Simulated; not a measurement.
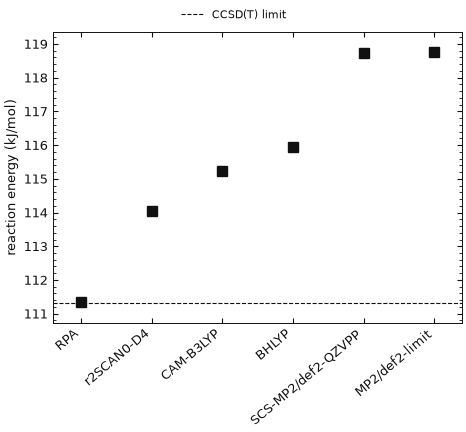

Electronic reaction energy of CH₇B₂N (BN(B)C) + GaBH₃F ([BH2][GaH][F]) → GaB₂H₄F ([BH2][Ga]([BH2])[F]) + CH₆BN (BNC) (SMILES in brackets) at several levels (functionals in def2-TZVPP unless a basis is named), isolated molecules at PBE0-D4 triple-zeta geometries, minima by their frequencies, no zero-point or thermal terms. The line is frozen-core CCSD(T) at the basis limit (MP2 extrapolated from triple and quadruple zeta, plus CCSD(T) less MP2 in a smaller set). RPA holds a correlation term that converges slowly with the basis, so part of the distance to the limit is basis error. No dispersion term is added to CAM-B3LYP and BHLYP. The distance of SCS-MP2/def2-QZVPP to the limit includes basis error.

What do zero-point energy and temperature add?

Zero-point change 4.5 kJ/mol; at 298.15 K and 1 bar the CCSD(T) limit plus thermal terms gives an enthalpy of reaction of 117.6 and a free energy of 117.7 kJ/mol (harmonic PBE0-D4 modes, ideal gas).

Which level comes closest to the line (CCSD(T) limit), and which misses most?

Closest RPA (111.4 kJ/mol), against 111.3 kJ/mol; farthest MP2/def2-limit (118.8 kJ/mol).

Note: no scalar relativity up to krypton; outer-core shells are correlated without core-valence functions, which makes the correlated values less sure.
